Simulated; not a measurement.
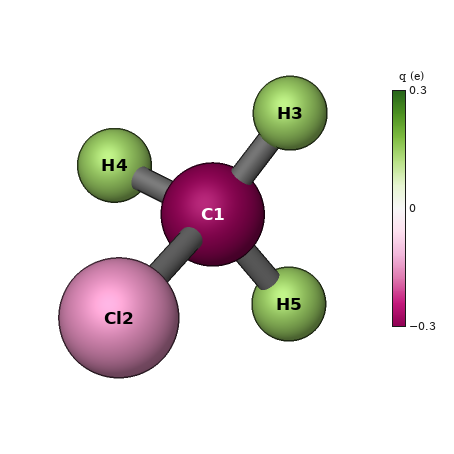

Atoms are coloured by their Mulliken charges. The computed structure is the end point of a PBE0-D4/def2-TZVP optimisation. No frequency run is at hand to confirm it as a minimum. Method: RKS PBE0-D4/def2-TZVP.

List the Mulliken charges.

```
atom  value (e)
  C1      −0.29
 Cl2      −0.15
  H3       0.15
  H4       0.15
  H5       0.15
```

Mulliken values depend strongly on the basis set and can even reverse the polarity of a bond.

Cost: the PBE0-D4/def2-TZVP relaxation behind this (5 atoms in its input) took 2 s on 4 threads of Arm Neoverse V1. The host was shared, and the program was a development build.
